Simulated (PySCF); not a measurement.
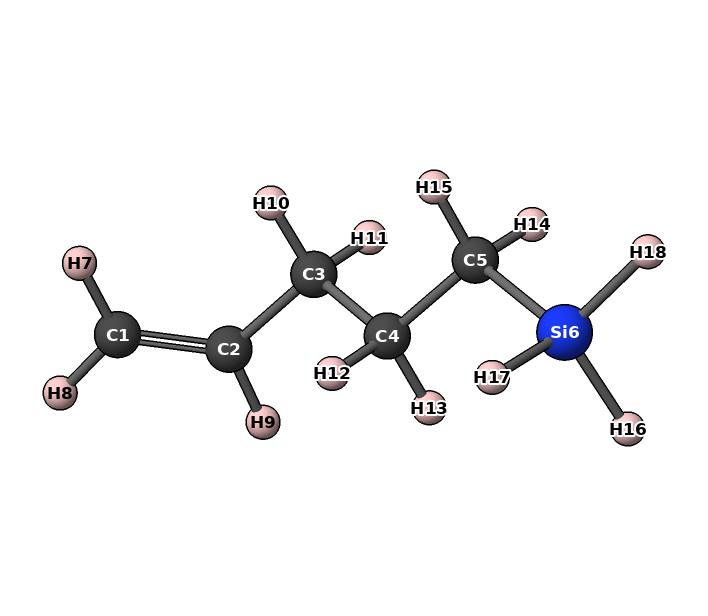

The questions are on isotropic NMR shieldings of the H atoms. The geometry was computed by an optimisation with PBE0-D3(BJ)/def2-SVP. No frequency run is at hand to confirm it as a minimum. Properties computed with GIAO PBE0/pcSseg-1 NMR shielding, non-relativistic, IEF-PCM chloroform (PySCF 2.14.0).

Q: Which H atom is the most shielded (lowest chemical shift)?

A: H14, H15 (30.53 ppm).

Q: Which H atom is the least shielded (highest chemical shift)?

A: H9 (25.10 ppm).

Q: How wide is the range of H shifts?

A: 5.43 ppm.

Give the isotropic NMR shieldings of the H atoms atom by atom.

| atom | σ (ppm) |
| --- | --- |
| H7 | 25.82 |
| H8 | 25.97 |
| H9 | 25.10 |
| H10 | 29.32 |
| H11 | 29.09 |
| H12 | 30.17 |
| H13 | 29.87 |
| H14 | 30.53 |
| H15 | 30.53 |
| H16 | 27.48 |
| H17 | 27.50 |
| H18 | 27.35 |

Timing: the PBE0/pcSseg-1 NMR shielding run behind this (18 atoms in its input) took 21 s on one thread of Intel Xeon Platinum 8488C, with a peak memory of 0.95 GiB. The host was shared with other jobs, which can slow a run.
